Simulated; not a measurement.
# Zone-centre vibrations of Mg₃ZnO₄

Mg₃ZnO₄, trigonal, space group P3m1 (No. 156), with a = 3.280 Å and c = 10.179 Å. Zone-centre modes computed with PBEsol by linear response (a plane-wave cutoff of 420 eV and 9 × 9 × 4 k-points), at the computed lattice constants. Each line is drawn with a width of 8 cm⁻¹, chosen for the plot; the lines are those of transverse modes, and the longitudinal ones of polar modes lie higher.

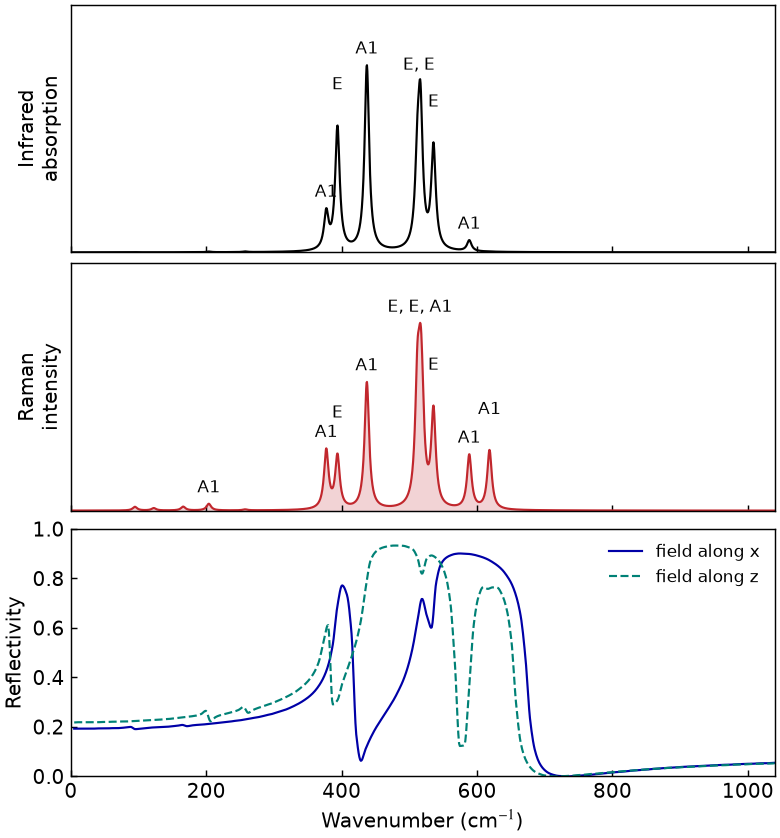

The primitive cell has eight atoms, so there are 21 optical modes at the zone centre; they fall on 14 frequencies. The strongest infrared line is the A1 one at 437.2 cm⁻¹. The strongest Raman line is the A1 one at 437.2 cm⁻¹. The crystal lacks a centre of inversion, which lets modes appear in both spectra: 377, 394, 437 and 512 cm⁻¹ among others. With the field along x more than 80 % of the light is reflected from about 540 to 645 cm⁻¹: the reststrahlen band. The reflectivity treats each mode as an oscillator whose damping is assumed to be 2 % of its frequency.

```
frequency (cm⁻¹)  modes  symmetry  infrared (strongest = 100)  Raman (strongest = 100)
            94.7      2         E                         0.1                      2.9
           122.5      2         E                           0                      1.9
           166.0      2         E                         0.1                      3.0
           203.8      1        A1                         0.3                      5.2
           257.4      1        A1                         0.3                      0.8
           377.3      1        A1                          20                       46
           393.8      2         E                          67                       41
           437.2      1        A1                         100                      100
           511.9      2         E                          40                       85
           516.3      2         E                          71                       71
           518.7      1        A1                         0.7                       47
           535.6      2         E                          55                       74
           588.5      1        A1                         5.9                       42
           618.4      1        A1                         0.1                       46
```

This is a hypothetical crystal: its structure was drawn up for calculations, not measured.

Measured cost: 14 min on 8 threads of Arm Neoverse N1, shared host (DFPT phonons and Raman tensors, PBEsol, Mg3ZnO4, 8 atoms, k-mesh 9×9×4, cutoff 420 eV).
